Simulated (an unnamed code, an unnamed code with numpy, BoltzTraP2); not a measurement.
# Cd2SeS (invented, CuAu-ordered zincblende type): deformation potentials from strained cells

Aim: how do the band edges of Cd2SeS (invented, CuAu-ordered zincblende type) move and split under small strains? The cell was relaxed beforehand at this level; its volume lies 3.4 % over that of the starting entry.

Program: the unnamed code. Level of theory: DFT PBE, scalar-relativistic, plane waves, PAW. Results are calculated unless marked as measured.

## Step 1: The starting structure

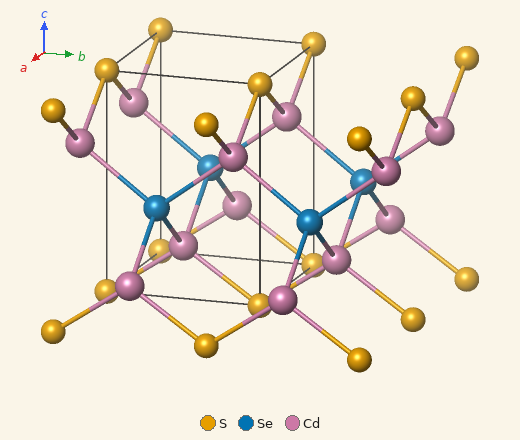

Start, viewed slightly off an axis; sulfur orange, selenium blue, cadmium pink. 2×2×1 cells are drawn. Some periodic images of atoms are drawn too.

## Step 2: Tighter thresholds

The runs that follow take small differences, which need a base closer to rest than an ordinary relaxation gives.

The input, input.yaml:

```yaml
crystal:
  lattice:
    - [4.2875434936, 0.0, 0.0]
    - [0.0, 4.2875434936, 0.0]
    - [0.0, 0.0, 6.0543511772]
  atoms:
    - { symbol: S, position: [0.0, 0.0, 0.0] }
    - { symbol: Se, position: [0.5, 0.5, 0.5] }
    - { symbol: Cd, position: [0.0, 0.5, 0.2379895253] }
    - { symbol: Cd, position: [0.5, 0.0, 0.7620104747] }
kpoints:
  mp_grid: { grid: [6, 6, 6] }
hamiltonian:
  xc: pbe
scf:
  occupations: { method: fixed }
output:
  forces: true
  stress: true
  eigenvalues: true
relax:
  adjacent_minimum: "off"
  f_tol: 0.001
  max_steps: 60
  cell: { stress_tol: 0.01 }
```

The run is started by

```bash
$ dft run input.yaml --threads 2 --pin off --max-ram 5120MiB --backend cpu --events-out ev --progress --plain --runs-dir out
```

Numbers of over 12 decimals in the logs are rounded to 6 here.

Output:

```text
Engine: dft, aarch64-unknown-linux-gnu
Pseudopotentials: kind: paw
Pseudopotential: S, paw, valence charge 6, recommended cutoff 420 eV (normal), S.paw
Pseudopotential: Se, paw, valence charge 16, recommended cutoff 420 eV (normal), Se.paw
Pseudopotential: Cd, paw, valence charge 20, recommended cutoff 420 eV (normal), Cd.paw
Functional definition: PBE
  parameter kappa = 0.804
[...]
F+E_penalty+E_count = -22882.59884829 eV   max|allowed force component| = 5.006e-4 eV/Å   (the final SCF, on the basis selected at the relaxed cell)
  cell:  # Å, volume = 111.3061 Å³
    - [4.287100, 0.0, 0]
    - [0.0, 4.287100, 0.0]
    - [0, 0.0, 6.056083]
  atoms:
    - { symbol: S, position: [0, 0.0, 0.0] }
    - { symbol: Se, position: [0.5, 0.5, 0.5] }
    - { symbol: Cd, position: [0, 0.5, 0.237972] }
    - { symbol: Cd, position: [0.5, 0.0, 0.762028] }
[key lines of the parts left out:]
SCF converged after 7 iterations
Free energy (F): -22882.598848 eV
Fermi energy:    6.544103 eV
P = ⅓ Tr σ = -0.0011 GPa (-0.011 kbar)
```

It took 27 s on 2 threads of Arm Neoverse V1, shared host; peak memory 0.44 GiB.

Little changed from the start: no atom moved by 0.005 Å and no cell edge by 0.1 %.

Numbers from this step:

```yaml
free_energy: -22882.5988 eV
pressure: -0.001126 GPa
energy_per_atom: -5720.6497 eV
volume_per_atom: 27.83 Å³
vbm_k: 0, 0, 0
cbm_k: 0, 0, 0
gap_on_the_ground_state_mesh: 0.7106 eV
direct_gap_on_the_ground_state_mesh: 0.7106 eV
```

## Step 3: Effective masses

The curvature is taken from levels at small steps around each extremum, in 13 directions and at two step lengths.

The input, input.yaml:

```yaml
crystal:
  lattice:
    - [4.2870995595, 0.0, 0.0]
    - [0.0, 4.2870995595, 0.0]
    - [0.0, 0.0, 6.0560825748]
  atoms:
    - { symbol: S, position: [0.0, 0.0, 0.0] }
    - { symbol: Se, position: [0.5, 0.5, 0.5] }
    - { symbol: Cd, position: [0.0, 0.5, 0.2379723585] }
    - { symbol: Cd, position: [0.5, 0.0, 0.7620276415] }
kpoints:
  mp_grid: { grid: [6, 6, 6] }
hamiltonian:
  xc: pbe
scf:
  occupations: { method: gaussian, width: 0.01 }
  n_extra_bands: 10
output:
  eigenvalues: true
  eigenstates:
    kpoints:
      - [0.0, 0.0, 0.0]
      - [0.005458505, 0.0, 0.0]
      - [0.0, 0.005458505, 0.0]
      - [0.0, 0.0, 0.007710844]
      - [0.003859746, 0.003859746, 0.0]
      - [0.003859746, -0.003859746, 0.0]
      - [0.003859746, 0.0, 0.00545239]
      - [0.003859746, 0.0, -0.00545239]
      [... 151 more points cut here ...]
checkpoint:
  read: start.run
  write: ck
  compress: false
  write_wavefunctions: false
  write_every: 100000
```

Output:

```text
Warning: checkpoint.read: basis.xc_grid differs: saved 2, current 1 (points along each axis for each point of the dense box; where the key is left out runs that use forces, runs that use the stress, dielectric runs by a finite field, finite-displacement phonons, runs of phonons.displacement_patterns under a GGA or a meta-GGA, phonons by method: dfpt, dielectric runs by the response, runs on support functions, runs on [...]
[...]
--- Band table (eV; the first three rows and the last of 40) ---
  k-point 0: bands = [... 27 lower, 4.7807, 6.5001, 6.5441, 6.5441, 7.2547, 9.9517, 10.4805, 12.7494, ... 6 higher]
  k-point 1: bands = [... 27 lower, 4.8713, 5.8319, 6.4107, 6.4107, 7.9791, 10.0461, 10.5070, 12.4108, ... 6 higher]
  k-point 2: bands = [... 27 lower, 5.1135, 5.1135, 6.0872, 6.0872, 8.9689, 10.1811, 10.6095, 11.7247, ... 6 higher]
  k-point 39: bands = [... 27 lower, 4.4070, 4.4929, 4.4929, 4.5651, 11.4800, 11.4800, 11.7953, 11.8773, ... 6 higher]
[key lines of the parts left out:]
SCF converged after 2 iterations
Free energy (F): -22882.598923 eV
Fermi energy:    6.899455 eV
```

Elapsed: 38 s, on 2 threads; peak memory 0.59 GiB.

This step gave:

* free energy: -22882.5989 eV
* gap: 0.7106 eV
* least direct gap at the extrema: 0.7106 eV

Principal masses from central differences at 0.008 and 0.03 1/Å; none where several bands meet, where no mass tensor could be fitted or where the gap at the point is too small for a parabola. Band extrema:

```csv
band,point,k1,k2,k3,valleys in the zone,degeneracy,E - E_VBM (eV),direct gap there (eV),m1 (m_e),m2 (m_e),m3 (m_e),DOS mass of one valley (m_e),conductivity mass (m_e),non-parabolicity (1/eV)
conduction,Γ,0,0,0,1,1,0.7106,0.7106,0.0801,0.0801,0.0826,0.0809,0.0809,1.3
valence,Γ,0,0,0,1,2,0,0.7106,-,-,-,-,-,-
valence,R,0,-0.5,-0.5,2,1,-0.4444,2.932,0.229,3.04,18.3,2.34,0.632,-
```

The refined gap is 0.711 eV, within a few meV of the value on the ground-state mesh.

## Step 4: Strained cell: uniform, +0.5 %

Uniform scaling of the cell gives the volume potentials and the stiffness against it.

The cell differs from the one that the last finished run ended in (a 4.287 → 4.309 Å, b 4.287 → 4.309 Å, c 6.056 → 6.086 Å).

The input, input.yaml:

```yaml
crystal:
  lattice:
    - [4.3085350573, 0.0, 0.0]
    - [0.0, 4.3085350573, 0.0]
    - [0.0, 0.0, 6.0863629877]
  atoms:
    - { symbol: S, position: [0.0, 0.0, 0.0] }
    - { symbol: Se, position: [0.5, 0.5, 0.5] }
    - { symbol: Cd, position: [0.0, 0.5, 0.2379723585] }
    - { symbol: Cd, position: [0.5, 0.0, 0.7620276415] }
kpoints:
  mp_grid: { grid: [6, 6, 4] }
hamiltonian:
  xc: pbe
scf:
  occupations: { method: gaussian, width: 0.01 }
  n_extra_bands: 8
output:
  forces: true
  stress: true
  eigenvalues: true
  eigenstates: { kpoints: [[0.0, 0.0, 0.0], [0.0, 0.0, 0.0]] }
  write_potential: true
  volumetric_format: npy
relax:
  adjacent_minimum: "off"
  f_tol: 0.002
  max_steps: 30
```

Output:

```text
[...]
k-point 29: bands = [... 27 lower, 4.2697, 4.3435, 4.3435, 4.4232, 11.2157, 11.2157, 11.5972, 11.6761, ... 4 higher]
--- Relaxed structure (3 steps of the walk, 3 accepted, 0 SCFs on fresh bases) ---
  F+E_penalty+E_count = -22882.59446941 eV   max|allowed force component| = 7.740e-6 eV/Å
  atoms:
    - { symbol: S, position: [0, 0.0, 0.0] }
    - { symbol: Se, position: [0.5, 0.5, 0.5] }
    - { symbol: Cd, position: [0, 0.5, 0.238100] }
    - { symbol: Cd, position: [0.5, 0.0, 0.761900] }
[key lines of the parts left out:]
SCF converged after 4 iterations
Free energy (F): -22882.594469 eV
Fermi energy:    6.684407 eV
P = ⅓ Tr σ = -0.7083 GPa (-7.083 kbar)
```

The job ended after 20 s (2 threads; peak memory 0.42 GiB; 39 s of CPU time).

Hardly anything moved in the relaxation; the energy changed by under 0.2 meV an atom.

From the run's Fermi level; bands 1 to 31 are filled. Levels at the listed points:

```
k1  k2  k3  band 29 (eV)  band 30 (eV)  band 31 (eV)  band 32 (eV)  band 33 (eV)  band 34 (eV)
 0   0   0       -0.3829       -0.3397       -0.3397        0.3396         3.091         3.574
 0   0   0       -0.3829       -0.3397       -0.3397        0.3396         3.091         3.574
```

The pressure is -0.71 GPa.

## Step 5: Strained cell: uniform, -0.5 %

The same strain reversed: the difference of the two runs gives the linear term.

The cell differs from the one that the last finished run ended in (a 4.309 → 4.266 Å, b 4.309 → 4.266 Å, c 6.086 → 6.026 Å).

input.yaml, as its differences from that of step 4:

```diff
@@ -2,5 +2,5 @@
   lattice:
-    - [4.3085350573, 0.0, 0.0]
-    - [0.0, 4.3085350573, 0.0]
-    - [0.0, 0.0, 6.0863629877]
+    - [4.2656640617, 0.0, 0.0]
+    - [0.0, 4.2656640617, 0.0]
+    - [0.0, 0.0, 6.0258021619]
   atoms:
```

Output:

```text
[...]
Crystal: 4 atoms, lattice volume = 109.645 Å³
Basis set: ecut = 420 eV, 2157 PW (Γ), exchange–correlation on 60×60×90 points (8 copies of the dense FFT grid, shifted against one another)
Bands: 39, of which v1, the nominal top of the filled ones, is band 31 counted from 1 (30 counted from 0)
Symmetry: 8 space group operations
[...]
k-point 29: bands = [... 27 lower, 4.5484, 4.6462, 4.6462, 4.7104, 11.7493, 11.7493, 11.9971, 12.0838, ... 4 higher]
--- Relaxed structure (3 steps of the walk, 3 accepted, 0 SCFs on fresh bases) ---
  F+E_penalty+E_count = -22882.59437980 eV   max|allowed force component| = 1.034e-5 eV/Å
  atoms:
    - { symbol: S, position: [0, 0.0, 0] }
    - { symbol: Se, position: [0.5, 0.5, 0.5] }
    - { symbol: Cd, position: [0, 0.5, 0.237871] }
    - { symbol: Cd, position: [0.5, 0.0, 0.762129] }
[key lines of the parts left out:]
SCF converged after 4 iterations
Free energy (F): -22882.594380 eV
Fermi energy:    7.119656 eV
P = ⅓ Tr σ = 0.7574 GPa (7.574 kbar)
```

Wall time 19 s (2 threads); peak memory 0.41 GiB.

No atom moved by 0.005 Å in the relaxation.

From the run's Fermi level; bands 1 to 31 are filled. Levels at the listed points:

```
k1  k2  k3  band 29 (eV)  band 30 (eV)  band 31 (eV)  band 32 (eV)  band 33 (eV)  band 34 (eV)
 0   0   0       -0.4151        -0.371        -0.371        0.3709         3.013         3.587
 0   0   0       -0.4151        -0.371        -0.371        0.3709         3.013         3.587
```

The pressure is 0.76 GPa.

## Step 6: Strained cell: along x, +0.5 %

A stretch along x gives the potentials and stresses for that axis.

The cell differs from the one that the last finished run ended in (a 4.266 → 4.309 Å, b 4.266 → 4.287 Å, c 6.026 → 6.056 Å).

input.yaml, as its differences from that of step 5:

```diff
@@ -2,5 +2,5 @@
   lattice:
-    - [4.2656640617, 0.0, 0.0]
-    - [0.0, 4.2656640617, 0.0]
-    - [0.0, 0.0, 6.0258021619]
+    - [4.3085350573, 0.0, 0.0]
+    - [0.0, 4.2870995595, 0.0]
+    - [0.0, 0.0, 6.0560825748]
   atoms:
```

Output:

```text
[...]
Crystal: 4 atoms, lattice volume = 111.863 Å³
Basis set: ecut = 420 eV, 2173 PW (Γ), exchange–correlation on 60×60×90 points (8 copies of the dense FFT grid, shifted against one another)
Bands: 39, of which v1, the nominal top of the filled ones, is band 31 counted from 1 (30 counted from 0)
Symmetry: 4 space group operations
[...]
--- Relaxed structure (4 steps of the walk, 4 accepted, 0 SCFs on fresh bases) ---
  F+E_penalty+E_count = -22882.59755873 eV   max|allowed force component| = 2.483e-4 eV/Å
  atoms:
    - { symbol: S, position: [-1.1283628677302064e-19, 0.0, -0.000482042] }
    - { symbol: Se, position: [0.5, 0.5, 0.499501] }
    - { symbol: Cd, position: [1.2182469225560219e-19, 0.5, 0.238493] }
    - { symbol: Cd, position: [0.5, 0.0, 0.762488] }
[key lines of the parts left out:]
SCF converged after 4 iterations
Free energy (F): -22882.597559 eV
Fermi energy:    6.831010 eV
P = ⅓ Tr σ = -0.2442 GPa (-2.442 kbar)
```

Run time: 41 s. Hardware: 2 threads; peak memory 0.46 GiB.

Hardly anything moved in the relaxation; the energy changed by under 0.2 meV an atom.

From the run's Fermi level; bands 1 to 31 are filled. Levels at the listed points:

```
k1  k2  k3  band 29 (eV)  band 30 (eV)  band 31 (eV)  band 32 (eV)  band 33 (eV)  band 34 (eV)
 0   0   0       -0.3926       -0.3665       -0.3463        0.3463         3.054         3.565
 0   0   0       -0.3926       -0.3665       -0.3463        0.3463         3.054         3.565
```

## Step 7: Strained cell: along x, -0.5 %

The opposite sign, so that central differences cancel the even orders.

The cell differs from the one that the last finished run ended in (a 4.309 → 4.266 Å).

input.yaml, as its differences from that of step 6:

```diff
@@ -2,3 +2,3 @@
   lattice:
-    - [4.3085350573, 0.0, 0.0]
+    - [4.2656640617, 0.0, 0.0]
     - [0.0, 4.2870995595, 0.0]
```

Output:

```text
[...]
Crystal: 4 atoms, lattice volume = 110.750 Å³
Basis set: ecut = 420 eV, 2169 PW (Γ), exchange–correlation on 60×60×90 points (8 copies of the dense FFT grid, shifted against one another)
Bands: 39, of which v1, the nominal top of the filled ones, is band 31 counted from 1 (30 counted from 0)
[... 1 set-up line as in the run before ...]
[...]
k-point 47: bands = [... 27 lower, 4.4542, 4.5420, 4.5429, 4.6153, 11.5579, 11.5679, 11.8559, 11.9385, ... 4 higher]
--- Relaxed structure (4 steps of the walk, 4 accepted, 0 SCFs on fresh bases) ---
  F+E_penalty+E_count = -22882.59759731 eV   max|allowed force component| = 1.228e-3 eV/Å
  atoms:
    - { symbol: S, position: [0, 0, 0.000528543] }
    - { symbol: Se, position: [0.5, 0.500000, 0.500496] }
    - { symbol: Cd, position: [0, 0.500000, 0.237459] }
    - { symbol: Cd, position: [0.5, 0, 0.761516] }
[key lines of the parts left out:]
SCF converged after 2 iterations
Free energy (F): -22882.597597 eV
Fermi energy:    6.979106 eV
P = ⅓ Tr σ = 0.2446 GPa (2.446 kbar)
```

Elapsed: 42 s, on 2 threads; peak memory 0.46 GiB.

No atom moved by 0.005 Å in the relaxation.

From the run's Fermi level; bands 1 to 31 are filled. Levels at the listed points:

```
k1  k2  k3  band 29 (eV)  band 30 (eV)  band 31 (eV)  band 32 (eV)  band 33 (eV)  band 34 (eV)
 0   0   0        -0.416       -0.3746       -0.3538        0.3538         3.035         3.593
 0   0   0        -0.416       -0.3746       -0.3538        0.3538         3.035         3.593
```

## Step 8: Strained cell: along z, +0.5 %

A stretch along z gives the potentials and stresses for that axis.

The cell differs from the one that the last finished run ended in (a 4.266 → 4.287 Å, c 6.056 → 6.086 Å).

input.yaml, as its differences from that of step 7:

```diff
@@ -2,5 +2,5 @@
   lattice:
-    - [4.2656640617, 0.0, 0.0]
+    - [4.2870995595, 0.0, 0.0]
     - [0.0, 4.2870995595, 0.0]
-    - [0.0, 0.0, 6.0560825748]
+    - [0.0, 0.0, 6.0863629877]
   atoms:
```

Output:

```text
[...]
Crystal: 4 atoms, lattice volume = 111.863 Å³
Basis set: ecut = 420 eV, 2173 PW (Γ), exchange–correlation on 60×60×90 points (8 copies of the dense FFT grid, shifted against one another)
Bands: 39, of which v1, the nominal top of the filled ones, is band 31 counted from 1 (30 counted from 0)
[... 1 set-up line as in the run before ...]
[...]
k-point 29: bands = [... 27 lower, 4.3611, 4.4401, 4.4401, 4.5211, 11.3790, 11.3790, 11.7168, 11.7958, ... 4 higher]
--- Relaxed structure (3 steps of the walk, 3 accepted, 0 SCFs on fresh bases) ---
  F+E_penalty+E_count = -22882.59771961 eV   max|allowed force component| = 8.788e-6 eV/Å
  atoms:
    - { symbol: S, position: [0, 0.0, 0] }
    - { symbol: Se, position: [0.5, 0.5, 0.5] }
    - { symbol: Cd, position: [0, 0.5, 0.238077] }
    - { symbol: Cd, position: [0.5, 0.0, 0.761923] }
[key lines of the parts left out:]
SCF converged after 4 iterations
Free energy (F): -22882.597720 eV
Fermi energy:    6.830315 eV
P = ⅓ Tr σ = -0.2432 GPa (-2.432 kbar)
```

Elapsed: 21 s, on 2 threads; peak memory 0.41 GiB; 42 s of CPU time.

From the run's Fermi level; bands 1 to 31 are filled. Levels at the listed points:

```
k1  k2  k3  band 29 (eV)  band 30 (eV)  band 31 (eV)  band 32 (eV)  band 33 (eV)  band 34 (eV)
 0   0   0       -0.4062       -0.3474       -0.3474        0.3473         3.072         3.603
 0   0   0       -0.4062       -0.3474       -0.3474        0.3473         3.072         3.603
```

## Step 9: Strained cell: along z, -0.5 %

The opposite sign, so that central differences cancel the even orders.

The cell differs from the one that the last finished run ended in (c 6.086 → 6.026 Å).

input.yaml, as its differences from that of step 8:

```diff
@@ -4,3 +4,3 @@
     - [0.0, 4.2870995595, 0.0]
-    - [0.0, 0.0, 6.0863629877]
+    - [0.0, 0.0, 6.0258021619]
   atoms:
```

Output:

```text
[...]
Crystal: 4 atoms, lattice volume = 110.750 Å³
Basis set: ecut = 420 eV, 2165 PW (Γ), exchange–correlation on 60×60×90 points (8 copies of the dense FFT grid, shifted against one another)
Bands: 39, of which v1, the nominal top of the filled ones, is band 31 counted from 1 (30 counted from 0)
[... 1 set-up line as in the run before ...]
[...]
k-point 29: bands = [... 27 lower, 4.4542, 4.5469, 4.5469, 4.6103, 11.5821, 11.5821, 11.8753, 11.9602, ... 4 higher]
--- Relaxed structure (2 steps of the walk, 2 accepted, 0 SCFs on fresh bases) ---
  F+E_penalty+E_count = -22882.59767135 eV   max|allowed force component| = 1.681e-3 eV/Å
  atoms:
    - { symbol: S, position: [0, 0.0, 0] }
    - { symbol: Se, position: [0.5, 0.5, 0.500000] }
    - { symbol: Cd, position: [0, 0.5, 0.237857] }
    - { symbol: Cd, position: [0.5, 0.0, 0.762143] }
[key lines of the parts left out:]
SCF converged after 5 iterations
Free energy (F): -22882.597671 eV
Fermi energy:    6.969691 eV
P = ⅓ Tr σ = 0.2434 GPa (2.434 kbar)
```

The job ended after 15 s (2 threads; peak memory 0.41 GiB).

From the run's Fermi level; bands 1 to 31 are filled. Levels at the listed points:

| k1 | k2 | k3 | band 29 (eV) | band 30 (eV) | band 31 (eV) | band 32 (eV) | band 33 (eV) | band 34 (eV) |
| --- | --- | --- | --- | --- | --- | --- | --- | --- |
| 0 | 0 | 0 | -0.3919 | -0.3631 | -0.3631 | 0.363 | 3.032 | 3.559 |
| 0 | 0 | 0 | -0.3919 | -0.3631 | -0.3631 | 0.363 | 3.032 | 3.559 |

## Step 10: Deformation potentials

Levels of different cells share no zero. Differences between bands need none; single edges are taken against the potential at the nuclei and a deep semicore band.

This step: DFT PBE, scalar-relativistic, plane waves, PAW (unnamed code with numpy post-processing).

This step gave:

| Item | Value |
| --- | --- |
| conduction volume potential | -3.569 eV, from the deepest semicore band |
| valence volume potential | -1.483 eV, from the deepest semicore band |
| longitudinal constants | 75.7, 75.7, 60.9 GPa, along x, y and z of the run's Cartesian frame, ions relaxed |
| modulus for uniform scaling (Voigt) | 48.9 GPa |
| bulk modulus | 48.9 GPa |
| volume deformation potential of the gap | -2.085 eV, dE_gap/dlnV |
| pressure coefficient of the gap | 42.7 meV/GPa |

Central differences at +-0.005; hydro per unit volume strain; mean over a degenerate set; potential at the nuclei: smooth potential under a Gaussian of 0.2 Å, mean over atoms; neither reference gives absolute potentials; axial rows are left out, since a level close to the edge can cross it under strain. Deformation, by row:

| strain | band | point | kx (Å⁻¹) | ky (Å⁻¹) | kz (Å⁻¹) | dE/d(strain), from the electrostatic potential at the nuclei (eV) | the same from the deepest semicore band (eV) | lowest branch less the mean (eV) | highest branch less the mean (eV) |
| --- | --- | --- | --- | --- | --- | --- | --- | --- | --- |
| hydro | conduction | Γ | 0 | 0 | 0 | -3.955 | -3.569 | - | - |
| hydro | valence | Γ | 0 | 0 | 0 | -1.87 | -1.483 | 0 | 0 |

One per cent more volume, by uniform scaling, moves the gap of 0.71 eV by -21 meV.

## Step 11: What came out

```yaml
conduction_volume_potential: -3.569 eV, from the deepest semicore band
valence_volume_potential: -1.483 eV, from the deepest semicore band
longitudinal_constants: 75.7, 75.7, 60.9 GPa, along x, y and z of the run's Cartesian frame, ions relaxed
modulus_for_uniform_scaling_voigt: 48.9 GPa
bulk_modulus: 48.9 GPa
volume_deformation_potential_of_the_gap: -2.085 eV, dE_gap/dlnV
pressure_coefficient_of_the_gap: 42.7 meV/GPa
```

The gap changes by -2.08 eV per unit of uniform volume strain, and by 43 meV per GPa of hydrostatic pressure. Uniform shrinking of the cell opens the gap. Differences between bands need no reference. Shifts of a single edge depend on the reference, and neither one used here is absolute. Spin–orbit coupling is left out, which can shift and split bands of the heavier elements. The structure was built on a prototype and is not known to exist; its stability against other structures was not tested.

[Launcher and loader lines and one remark on files are left out of these logs.]

[Logs are printed without paths, hosts, clocks, repeated set-up lines and the standing remarks that a program may print on its own settings, such as how far it seeks lower states.]

[Hosts, paths, dates, database ids (printed as entryN), source tags and the programs' standing remarks are cut or masked in the printed files.]
